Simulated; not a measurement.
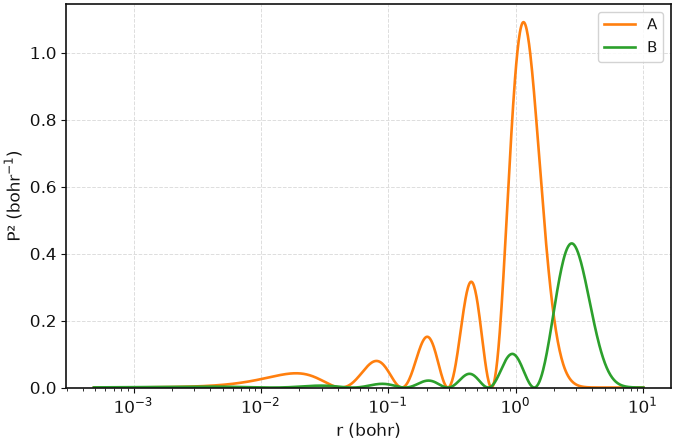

The Lr⁺ ion; electrons: [Rn] 5f14 7s2. Level of theory: Dirac Kohn-Sham, LDA (Slater exchange, Perdew-Wang correlation), spin-unpolarised, spherical densities, finite nucleus. Computed with the in-house radial solver.

The plot shows the radial probability densities P² (large components) of 7s and 6p1/2.

**Which curve belongs to which orbital?**

A is 6p1/2; B is 7s. 6p1/2: outer maximum at 1.16 bohr, ⟨r⟩ = 1.30 bohr, 4 nodes, eigenvalue −52.6 eV; 7s: outer maximum at 2.76 bohr, ⟨r⟩ = 3.16 bohr, 6 nodes, eigenvalue −11.7 eV.

Cost: the run behind this took 0.1 s on one thread (processor not recorded).
